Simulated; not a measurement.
## Single-point calculation, with input and output: ThGa2

System: ThGa2 (slab, 12 atoms in the cell).
Method: DFT, PBEsol, plane waves, PAW, Ueff = 2 eV on Th f.

The run did not end well. Figures and captions count atoms from 1; the log counts them from 0 in places.

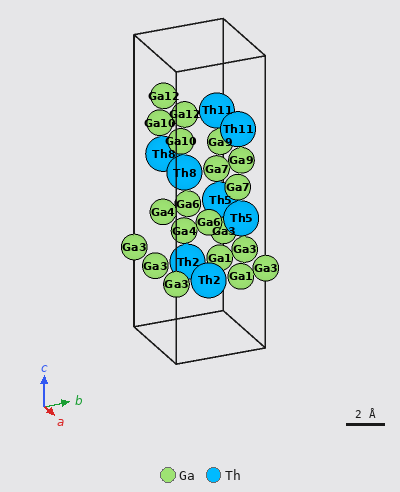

**Figure 1.** The input geometry (spheres-only view of the 2 × 1 repeat of the cell, with the vacuum cut short, seen slightly off an axis; atoms are numbered from 1 in the order of the input).

The input:
```yaml
crystal:
  lattice:
    - [4.2181044089, 0.0, 0.0]
    - [-2.1090522044, 5.5630458874, 0.0]
    - [0.0, 0.0, 24.183528434]
  atoms:
    - { symbol: Ga, position: [0.4296633065, 0.8593266129, 0.3101284422], spin: 1.0 }
    - { symbol: Th, position: [0.7155959677, 0.4311919355, 0.329115598], spin: 0.5 }
    - { symbol: Ga, position: [0.001528629, 0.0030572581, 0.3481027538], spin: -0.5 }
    - { symbol: Ga, position: [0.1452592742, 0.2905185484, 0.4240513769], spin: 4.0 }
    - { symbol: Th, position: [0.4311919355, 0.862383871, 0.4430385327], spin: 0.5 }
    - { symbol: Ga, position: [0.7171245968, 0.4342491935, 0.4620256884], spin: -0.5 }
    - { symbol: Ga, position: [0.8608552419, 0.7217104839, 0.5379743116], spin: 0.5 }
    - { symbol: Th, position: [0.1467879032, 0.2935758064, 0.5569614673], spin: 1.0 }
    - { symbol: Ga, position: [0.4327205645, 0.865441129, 0.5759486231], spin: 1.0 }
    - { symbol: Ga, position: [0.5764512097, 0.1529024193, 0.6518972462], spin: 0.5 }
    - { symbol: Th, position: [0.862383871, 0.7247677419, 0.670884402], spin: 1.0 }
    - { symbol: Ga, position: [0.1483165323, 0.2966330645, 0.6898715578], spin: 1.0 }
basis:
  ecutwfc: 420
  xc_grid: 4
kpoints:
  mp_grid: { grid: [9, 6, 1] }
hamiltonian:
  xc: pbesol
  hubbard: { sites: [{ species: Th, l: f, u_eff: 2.0 }], double_counting: fll }
scf:
  occupations: { method: gaussian, width: 0.1 }
output:
  forces: true
  eigenvalues: true
efield:
  axis: 3
  dipole_correction: true
  ramp_width: 0.04
magnetization:
  spin_polarized: true
```

Command:
```bash
dft run input.yaml --threads 2 --pin off --max-ram 5632MiB --backend cpu --events-out ev --progress --plain --runs-dir out
```

What the program printed:
```
Warning: crystal.symmetry: narrowed to the stabiliser of the k-point mesh — unitary ops 2 → 1; excluded 1 operation that carries a point of the 9×6×1 mesh (shift [0, 0, 0]) off the mesh (the run samples exactly the mesh kpoints.mp_grid names, as under crystal.symmetry.detect: false, and its converged state has the mesh's symmetry, not the crystal's; ε∞, the Born charges and the force constants of a linear response (`dielectric:` by the response, `phonons.method: dfpt`) are averaged over those of the crystal's operations that the state keeps within a tolerance, where `mesh_tensors`, `unaveraged_element` or `gamma_mean_max_change_ev_ang2` stands beside them; a row that `dielectric.field_direction` solves alone is averaged likewise, with nothing beside; a Γ-centred mesh of equal divisions is mapped onto itself by every operation and keeps the whole group, as does a half-shifted one under kpoints.further_shifts: images)
Ga: projections on atomic orbitals take those of the free atom [Ar] 3d10 4s2 4p1, of charge +0.00 (hamiltonian.pseudopotentials.projection_atoms); the dataset's partial waves leave at most 1.1e-6 of an orbital's norm unspanned inside its sphere
Th: projections on atomic orbitals take those of the free atom [Xe 4f14 5d10] 5f0 6s2 6p6 6d2 7s2, of charge +0.00 (hamiltonian.pseudopotentials.projection_atoms); the dataset's partial waves leave at most 9.8e-5 of an orbital's norm unspanned inside its sphere
Engine: dft, aarch64-unknown-linux-gnu
Pseudopotentials: kind: paw
Pseudopotential: Ga, paw, valence charge 13, recommended cutoff 420 eV (normal), Ga.paw
Pseudopotential: Th, paw, valence charge 12, recommended cutoff 420 eV (normal), Th.paw
Functional definition: PBEsol
  exchange = pbesol_x
  correlation = pbesol_c
Crystal: 12 atoms, lattice volume = 567.479 Å³
Basis set: ecut = 420 eV, 10997 PW (Γ), exchange–correlation on 120×160×648 points (64 copies of the dense FFT grid, shifted against one another)
Bands: 99, of which v1, the nominal top of the filled ones, is band 76 counted from 1 (75 counted from 0)
Symmetry: 1 space group operations
k-points: 28 of 54 (time reversal used)
Non-local potential: Ga, projectors of the file, l = 0: 2, l = 1: 2, l = 2: 3, l = 3: 1
Non-local potential: Th, projectors of the file, l = 0: 3, l = 1: 2, l = 2: 2, l = 3: 3
PAW form: soft (Blöchl's): semilocal exchange-correlation on the pseudo side does not see the compensation charge
PAW frozen core: Ga, regenerated for the run's functional, and the local potential with it (the file was generated under x = pbe(κ = 0.804, μ = 0.2195149727645171), c = pbe(β = 0.06672455060314922))
PAW frozen core: Th, regenerated for the run's functional, and the local potential with it (the file was generated under x = pbe(κ = 0.804, μ = 0.2195149727645171), c = pbe(β = 0.06672455060314922))
PAW one-centre angular grid: Ga, 590 points (default); XC on 64 Gauss nodes
PAW one-centre angular grid: Th, 590 points (default); XC on 64 Gauss nodes
Initial density: superposition of atomic densities (neutral atoms: chi_scale 0, normalization atom)
Starting moments: Σ|m| = 12 μB on 12 of 12 sites
Initial wavefunctions: pseudopotential atomic-orbital guess
Functional: x = pbesol(κ = 0.804, μ = 0.12345679012345678), c = pbesol(β = 0.046)
SCF iter   1: F=—  HF=-82172.737763 eV  |F-HF|=—  |Δ(HF+E_count)|=         —  Δρ=9.10e-2 (↑9.10e-2 ↓8.63e-2)  dr2=2.27e1  dr2_m=4.00e1  M=0.765 μB ∫|m|=0.944 μB  β_m=0.30  ethr=3.10e-3  p=0.000 e·Å  D=1.03e-13 V/Å  ΔV_dip=-0.00 eV  dr2_dipole=5.48e-5  V_vac-E_F(+/−)=6.61/6.61 eV  ⟨swp⟩=8.2  Hψ=25666  notcnv=0
efield: sawtooth ramp at fractional position 0.9800 (placed from the atoms, in the widest stretch of the axis that holds none; the zero of the levels goes with the place), width 0.0400; the density the first Hamiltonian is built on has a dipole p = 0.000 e·Å; the dipole correction subtracts the counter field D = 1.03e-13 V/Å, which shifts the + side's vacuum level by -0.00 eV against the − side's; the planar-averaged density in the ramp window peaks in size at 6.5e-6 e/Å³
preconditioner: auto → none  [metal: Δε(μ)=0.017 eV  Ē_g=14.317 eV  σ=0.100 eV  W_gap=0.10  n_scr=90 (ndim 8)  ℏωp=18.7 eV  f_vac=0.467  D(μ)=5.88/eV (n_scr^D=20)  sad-step TF]
SCF iter   2: F=—  HF=-82173.273901 eV  |F-HF|=—  |Δ(HF+E_count)|=   5.36e-1  Δρ=6.38e-2 (↑6.38e-2 ↓6.16e-2)  dr2=1.70e1  dr2_m=1.99e1  M=0.547 μB ∫|m|=0.716 μB  β_m=0.30  ethr=3.10e-3  p=0.000 e·Å  D=5.40e-9 V/Å  ΔV_dip=-0.00 eV  dr2_dipole=1.31e-5  V_vac-E_F(+/−)=6.64/6.64 eV  ⟨swp⟩=2.6  Hψ=6848  notcnv=0  defer=881  κ⁻¹=1.0e0(r=1)
SCF iter   3: F=—  HF=-82173.305389 eV  |F-HF|=—  |Δ(HF+E_count)|=   3.15e-2  Δρ=4.71e-2 (↑4.26e-2 ↓4.71e-2)  dr2=2.48e1  dr2_m=9.99e0  M=0.568 μB ∫|m|=0.664 μB  β_m=0.30  ethr=3.10e-3  p=-0.011 e·Å  D=-3.62e-3 V/Å  ΔV_dip=0.09 eV  dr2_dipole=5.16e-2  V_vac-E_F(+/−)=4.65/4.56 eV  ⟨swp⟩=8.4  Hψ=18155  notcnv=0  defer=914  κ⁻¹=1.7e-3(r=2)
SCF iter   4: F=—  HF=-82172.275413 eV  |F-HF|=—  |Δ(HF+E_count)|=    1.03e0  Δρ=3.20e-2 (↑3.03e-2 ↓3.20e-2)  dr2=5.31e0  dr2_m=4.98e0  M=0.264 μB ∫|m|=0.384 μB  β_m=0.30  ethr=3.10e-3  p=0.061 e·Å  D=1.96e-2 V/Å  ΔV_dip=-0.47 eV  dr2_dipole=2.48e0  V_vac-E_F(+/−)=4.79/5.27 eV  ⟨swp⟩=5.5  Hψ=12076  notcnv=0  defer=909  κ⁻¹=1.0e-3(r=3)
SCF iter   5: F=—  HF=-82173.092693 eV  |F-HF|=—  |Δ(HF+E_count)|=   8.17e-1  Δρ=2.30e-2 (↑2.18e-2 ↓2.30e-2)  dr2=2.88e1  dr2_m=2.49e0  M=0.204 μB ∫|m|=0.287 μB  β_m=0.30  ethr=3.10e-3  p=-0.161 e·Å  D=-5.13e-2 V/Å  ΔV_dip=1.24 eV  dr2_dipole=1.89e1  V_vac-E_F(+/−)=5.49/4.25 eV  ⟨swp⟩=5.0  Hψ=11060  notcnv=0  defer=917  κ⁻¹=7.8e-4(r=4)
SCF iter   6: F=—  HF=-82172.428453 eV  |F-HF|=—  |Δ(HF+E_count)|=   6.64e-1  Δρ=1.57e-2 (↑1.54e-2 ↓1.57e-2)  dr2=2.32e-1  dr2_m=1.24e0  M=0.173 μB ∫|m|=0.245 μB  β_m=0.30  ethr=3.10e-3  p=0.004 e·Å  D=1.24e-3 V/Å  ΔV_dip=-0.03 eV  dr2_dipole=1.51e-3  V_vac-E_F(+/−)=4.55/4.58 eV  ⟨swp⟩=4.2  Hψ=11856  notcnv=0  defer=895  κ⁻¹=2.6e-4(r=5)
SCF iter   7: F=—  HF=-82172.465210 eV  |F-HF|=—  |Δ(HF+E_count)|=   3.68e-2  Δρ=1.11e-2 (↑1.08e-2 ↓1.11e-2)  dr2=5.21e-2  dr2_m=6.20e-1  M=0.144 μB ∫|m|=0.199 μB  β_m=0.30  ethr=1.53e-4  p=0.002 e·Å  D=6.82e-4 V/Å  ΔV_dip=-0.02 eV  dr2_dipole=4.00e-3  V_vac-E_F(+/−)=4.08/4.10 eV  ⟨swp⟩=3.5  Hψ=9403  notcnv=0  defer=895  κ⁻¹=2.1e-4(r=6)
SCF iter   8: F=—  HF=-82172.497756 eV  |F-HF|=—  |Δ(HF+E_count)|=   3.25e-2  Δρ=7.81e-3 (↑7.63e-3 ↓7.81e-3)  dr2=8.87e-3  dr2_m=3.09e-1  M=0.113 μB ∫|m|=0.159 μB  β_m=0.30  ethr=3.43e-5  p=0.000 e·Å  D=1.05e-4 V/Å  ΔV_dip=-0.00 eV  dr2_dipole=2.78e-5  V_vac-E_F(+/−)=3.98/3.98 eV  ⟨swp⟩=2.0  Hψ=6297  notcnv=0  defer=903  κ⁻¹=4.6e-5(r=7)
SCF iter   9: F=—  HF=-82172.516595 eV  |F-HF|=—  |Δ(HF+E_count)|=   1.88e-2  Δρ=5.54e-3 (↑5.37e-3 ↓5.54e-3)  dr2=1.18e-3  dr2_m=1.55e-1  M=0.089 μB ∫|m|=0.127 μB  β_m=0.30  ethr=5.84e-6  p=-0.001 e·Å  D=-2.35e-4 V/Å  ΔV_dip=0.01 eV  dr2_dipole=1.99e-5  V_vac-E_F(+/−)=3.93/3.93 eV  ⟨swp⟩=2.2  Hψ=7735  notcnv=0  defer=903  κ⁻¹=5.0e-6(r=8)
SCF iter  10: F=—  HF=-82172.526038 eV  |F-HF|=—  |Δ(HF+E_count)|=   9.44e-3  Δρ=3.87e-3 (↑3.84e-3 ↓3.87e-3)  dr2=5.99e-4  dr2_m=7.73e-2  M=0.072 μB ∫|m|=0.103 μB  β_m=0.34  ethr=7.78e-7  p=0.001 e·Å  D=4.37e-4 V/Å  ΔV_dip=-0.01 eV  dr2_dipole=4.46e-5  V_vac-E_F(+/−)=3.89/3.90 eV  ⟨swp⟩=2.2  Hψ=8793  notcnv=0  defer=903
Mixer restart at iter 10: flushing history
spin-set hold released at iteration 10 (site moments contracting): the magnetisation degrees of freedom join the quasi-Newton model from the next iteration; the mixer history was flushed
SCF iter  11: F=—  HF=-82172.530944 eV  |F-HF|=—  |Δ(HF+E_count)|=   4.91e-3  Δρ=2.57e-3 (↑2.54e-3 ↓2.57e-3)  dr2=5.64e-3  dr2_m=3.39e-2  M=0.056 μB ∫|m|=0.081 μB  β_m=0.35  ethr=3.94e-7  p=-0.004 e·Å  D=-1.16e-3 V/Å  ΔV_dip=0.03 eV  dr2_dipole=4.29e-3  V_vac-E_F(+/−)=3.91/3.88 eV  ⟨swp⟩=2.2  Hψ=8715  notcnv=0  defer=903  κ⁻¹=1.0e0(r=1)
density mixer auto → broyden: no gap read (density of states about μ 0.68 of a free-electron gas's, 90 screened modes)
SCF iter  12: F=—  HF=-82172.627425 eV  |F-HF|=—  |Δ(HF+E_count)|=   9.65e-2  Δρ=2.19e-3 (↑2.09e-3 ↓2.19e-3)  dr2=3.82e0  dr2_m=1.03e-2  M=0.031 μB ∫|m|=0.052 μB  β_m=0.39  ethr=3.94e-7  p=0.061 e·Å  D=1.94e-2 V/Å  ΔV_dip=-0.47 eV  dr2_dipole=2.71e0  V_vac-E_F(+/−)=3.67/4.14 eV  ⟨swp⟩=4.8  Hψ=13529  notcnv=0  defer=898  κ⁻¹=1.6e-3(r=2)
SCF iter  13: F=—  HF=-82172.537547 eV  |F-HF|=—  |Δ(HF+E_count)|=   8.99e-2  Δρ=4.50e-4 (↑4.38e-4 ↓4.50e-4)  dr2=3.40e-2  dr2_m=6.99e-4  M=0.025 μB ∫|m|=0.037 μB  β_m=0.46  ethr=3.94e-7  p=0.005 e·Å  D=1.44e-3 V/Å  ΔV_dip=-0.03 eV  dr2_dipole=1.56e-3  V_vac-E_F(+/−)=3.90/3.94 eV  ⟨swp⟩=4.1  Hψ=12477  notcnv=0  defer=903  κ⁻¹=7.2e-4(r=3)
SCF iter  14: F=—  HF=-82172.535962 eV  |F-HF|=—  |Δ(HF+E_count)|=   1.59e-3  Δρ=1.62e-4 (↑1.30e-4 ↓1.62e-4)  dr2=9.26e-3  dr2_m=3.21e-5  M=0.018 μB ∫|m|=0.028 μB  β_m=0.50  ethr=3.94e-7  p=0.002 e·Å  D=6.02e-4 V/Å  ΔV_dip=-0.01 eV  dr2_dipole=1.34e-4  V_vac-E_F(+/−)=3.88/3.89 eV  ⟨swp⟩=3.1  Hψ=9590  notcnv=0  defer=903  κ⁻¹=2.1e-4(r=4)
SCF iter  15: F=—  HF=-82172.535431 eV  |F-HF|=—  |Δ(HF+E_count)|=   5.30e-4  Δρ=5.95e-5 (↑5.70e-5 ↓5.95e-5)  dr2=3.78e-5  dr2_m=1.63e-5  M=0.016 μB ∫|m|=0.024 μB  β_m=0.54  ethr=3.94e-7  p=0.000 e·Å  D=2.42e-5 V/Å  ΔV_dip=-0.00 eV  dr2_dipole=1.75e-5  V_vac-E_F(+/−)=3.90/3.90 eV  ⟨swp⟩=3.0  Hψ=8898  notcnv=0  defer=903  κ⁻¹=1.5e-6(r=5)
SCF iter  16: F=—  HF=-82172.535677 eV  |F-HF|=—  |Δ(HF+E_count)|=   2.45e-4  Δρ=3.78e-5 (↑3.71e-5 ↓3.78e-5)  dr2=2.80e-6  dr2_m=6.96e-6  M=0.011 μB ∫|m|=0.017 μB  β_m=0.65  ethr=2.49e-8  p=-0.000 e·Å  D=-1.79e-5 V/Å  ΔV_dip=0.00 eV  dr2_dipole=6.36e-7  V_vac-E_F(+/−)=3.90/3.90 eV  ⟨swp⟩=2.6  Hψ=9376  notcnv=0  defer=902  κ⁻¹=5.9e-7(r=6)
SCF iter  17: F=—  HF=-82172.535799 eV  |F-HF|=—  |Δ(HF+E_count)|=   1.22e-4  Δρ=1.55e-5 (↑1.55e-5 ↓1.49e-5)  dr2=1.31e-6  dr2_m=1.15e-6  M=0.005 μB ∫|m|=0.007 μB  β_m=0.98  ethr=1.84e-9  p=-0.000 e·Å  D=-9.13e-6 V/Å  ΔV_dip=0.00 eV  dr2_dipole=7.28e-7  V_vac-E_F(+/−)=3.90/3.90 eV  ⟨swp⟩=3.3  Hψ=11238  notcnv=0  defer=902  κ⁻¹=1.4e-7(r=7)
SCF iter  18: F=—  HF=-82172.535823 eV  |F-HF|=—  |Δ(HF+E_count)|=   2.39e-5  Δρ=4.67e-6 (↑4.66e-6 ↓4.67e-6)  dr2=1.94e-7  dr2_m=1.02e-7  M=0.001 μB ∫|m|=0.002 μB  β_m=1.20  ethr=8.61e-10  p=0.000 e·Å  D=4.16e-6 V/Å  ΔV_dip=-0.00 eV  dr2_dipole=8.64e-8  V_vac-E_F(+/−)=3.90/3.90 eV  ⟨swp⟩=3.1  Hψ=9734  notcnv=0  defer=902  κ⁻¹=4.1e-8(r=8)
SCF iter  19: F=—  HF=-82172.535825 eV  |F-HF|=—  |Δ(HF+E_count)|=   2.44e-6  Δρ=1.07e-6 (↑9.52e-7 ↓1.07e-6)  dr2=1.65e-8  dr2_m=3.06e-9  M=0.000 μB ∫|m|=0.000 μB  β_m=0.92  ethr=6.58e-11  p=0.000 e·Å  D=1.79e-6 V/Å  ΔV_dip=-0.00 eV  dr2_dipole=2.74e-9  V_vac-E_F(+/−)=3.90/3.90 eV  ⟨swp⟩=22.6  Hψ=42087  notcnv=0  κ⁻¹=7.8e-9(r=8)
SCF iter  20: F=—  HF=-82172.535825 eV  |F-HF|=—  |Δ(HF+E_count)|=   2.10e-7  Δρ=4.23e-7 (↑4.23e-7 ↓4.16e-7)  dr2=2.44e-9  dr2_m=4.33e-10  M=-0.000 μB ∫|m|=0.000 μB  β_m=0.56  ethr=1.09e-11  p=0.000 e·Å  D=1.97e-7 V/Å  ΔV_dip=-0.00 eV  dr2_dipole=6.98e-11  V_vac-E_F(+/−)=3.90/3.90 eV  ⟨swp⟩=4.2  Hψ=15446  notcnv=0  κ⁻¹=6.5e-10(r=8)
iter 21 did not close the SCF: its close was put off for a magnetic moment that had not settled (scf_convergence_deferred on its scf_iter line)
SCF iter  21: F=-82172.535825 eV  HF=-82172.535825 eV  |F-HF|=3.23e-9  |Δ(HF+E_count)|=   2.99e-8  Δρ=2.66e-7 (↑2.66e-7 ↓2.48e-7)  dr2=4.18e-10  dr2_m=3.12e-10  M=-0.000 μB ∫|m|=0.000 μB  β_m=0.47  ethr=1.61e-12  p=0.000 e·Å  D=1.33e-7 V/Å  ΔV_dip=-0.00 eV  dr2_dipole=1.06e-10  V_vac-E_F(+/−)=3.90/3.90 eV  ⟨swp⟩=3.1  Hψ=13476  notcnv=0  κ⁻¹=4.1e-8(r=8)
```

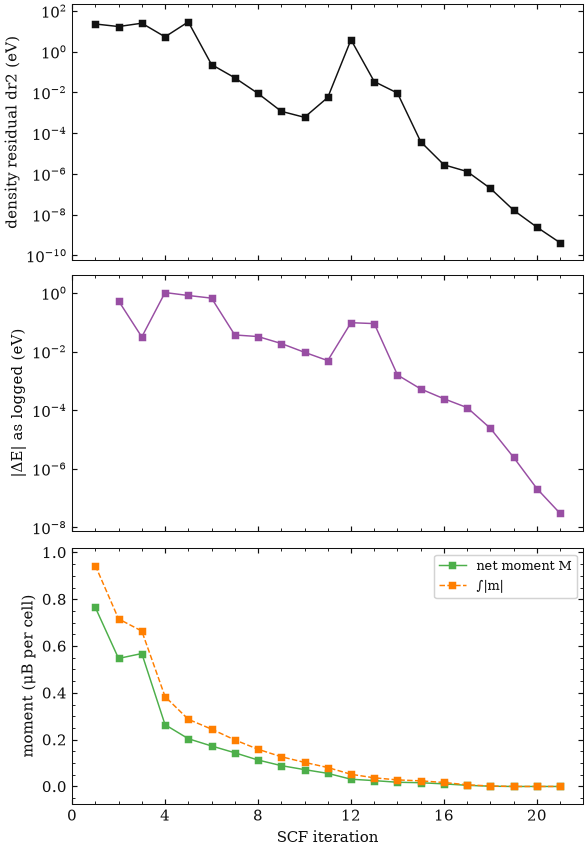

**Figure 2.** Convergence of the self-consistent field: density residual dr2, size of the energy change and magnetic moment against the SCF iteration. The run ended after 21 iterations. The net moment goes from 0.8 to 0.0 μB per cell, and ∫|m| falls to zero.

Outcome:

| quantity | value |
| --- | --- |
| outcome | stopped at the time limit |
| hardware | 2 threads of Arm Neoverse V2, 24 GiB of memory available, shared host |
| wall time | 6.8 min (CPU time 14 min) |
| peak memory | 3.3 GiB |

Diagnosis:

Settings noted for this run: magnetization set to {"spin_polarized": true}; hamiltonian.hubbard set to {"sites": [{"species": "Th", "l": "f", "u_eff": 2.0}], "double_counting": "fll"}; basis.xc_grid set to 4. The run was cut off by its time limit, so the output is incomplete. The program warns: the k-point mesh lowers the symmetry that the run can use.
